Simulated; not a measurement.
**Be6Pd: from a guess to a relaxed structure**

Where does this trial cell of Be6Pd go when cell and atoms are let free?

Method: DFT PBE, scalar-relativistic, plane waves, PAW.

**1. The structure to begin with**

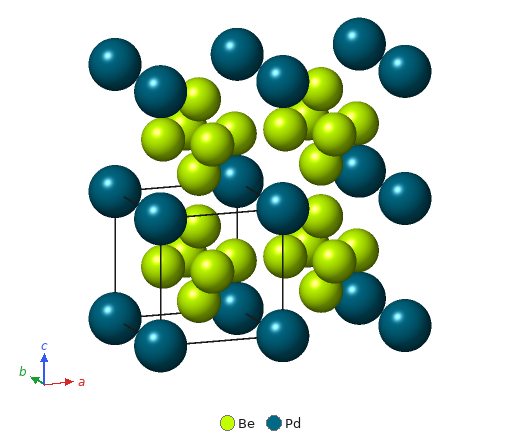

The starting structure, seen slightly off an axis (beryllium green, palladium blue). 2×1×2 cells are drawn. Atoms on the faces are drawn again on the opposite ones.

As a file:

```cif
data_structure
_symmetry_space_group_name_H-M 'Pm-3m'
_symmetry_Int_Tables_number 221
_cell_length_a 3.7711
_cell_length_b 3.7711
_cell_length_c 3.7711
_cell_angle_alpha 90.000
_cell_angle_beta 90.000
_cell_angle_gamma 90.000
_cell_volume 53.63
loop_
_atom_site_label
_atom_site_type_symbol
_atom_site_symmetry_multiplicity
_atom_site_Wyckoff_symbol
_atom_site_fract_x
_atom_site_fract_y
_atom_site_fract_z
_atom_site_occupancy
Be1 Be 6 f 0.50000 0.50000 0.20700 1
Pd1 Pd 1 a 0.00000 0.00000 0.00000 1
```

A structure generator made this guess: species swapped into a database cell of PrB6 (Pm-3m, No. 221), with Pd on the Pr sites and Be on the B sites. Its size is a rough estimate.

**2. A first look at the guess**

Input file input.yaml:

```yaml
crystal:
  lattice:
    - [3.77112741, 0.0, 0.0]
    - [0.0, 3.77112741, 0.0]
    - [0.0, 0.0, 3.77112741]
  atoms:
    - { symbol: Be, position: [0.5, 0.5, 0.207] }
    - { symbol: Be, position: [0.5, 0.5, 0.793] }
    - { symbol: Be, position: [0.207, 0.5, 0.5] }
    - { symbol: Be, position: [0.793, 0.5, 0.5] }
    - { symbol: Be, position: [0.5, 0.207, 0.5] }
    - { symbol: Be, position: [0.5, 0.793, 0.5] }
    - { symbol: Pd, position: [0.0, 0.0, 0.0] }
basis:
  ecutwfc: 420
kpoints:
  mp_grid: { grid: [4, 4, 4] }
hamiltonian:
  xc: pbe
scf:
  occupations: { method: gaussian, width: 0.1 }
  lower_state_search: "off"
output:
  forces: true
  stress: true
  eigenvalues: true
```

Launch:

```bash
$ dft run input.yaml --threads 1 --pin off --max-ram 2048MiB --backend cpu --events-out ev --progress --plain --runs-dir out
```

Output, shortened:

```text
[...]
SCF converged after 6 iterations
Free energy (F): -7505.635946 eV
[...]
E sigma→0 (E₀):  -7505.624194 eV
Entropy (-TS):   -0.023504 eV (-3.358 meV/atom)
Fermi energy:    12.283549 eV
[...]
--- Forces (eV/Å), atoms counted from 1 ---
  atom   1  Be    -0.00000000    -0.00000000    -8.56652890
  atom   2  Be    -0.00000000     0.00000000     8.56652890
  atom   3  Be    -8.56652890     0.00000000     0.00000000
  atom   4  Be     8.56652890    -0.00000000     0.00000000
  atom   5  Be    -0.00000000    -8.56652890     0.00000000
  atom   6  Be     0.00000000     8.56652890     0.00000000
  atom   7  Pd     0.00000000     0.00000000    -0.00000000
[...]
--- Stress (GPa, compression-positive) ---
      117.563041      -0.000000       0.000000
        0.000000     117.563041       0.000000
        0.000000       0.000000     117.563041
  P = ⅓ Tr σ = 117.5630 GPa (1175.630 kbar)
--- Band table (eV; the first three rows and the last of 10) ---
  k-point 0: bands = ["-72.6555", "-38.3774", "-38.3774", "-38.3774", "0.9812", "4.9023", "7.7776", "7.7776", "7.7969", "7.7969", "7.7969", "9.0672", "9.0672", "9.0672", "12.9333", "12.9333", "15.2109", "15.2109", "15.2109", "17.4769", "17.4769"]
[...]
```

It took 1.1 s on 1 thread of Arm Neoverse V2, shared host; peak memory 0.28 GiB.

The probe gives pressure 117.6 GPa, largest force 8.57 eV/Å, gap on this mesh none (metal). A guess like this is first relaxed loosely on the coarse mesh.

[end of part 1 of 3]
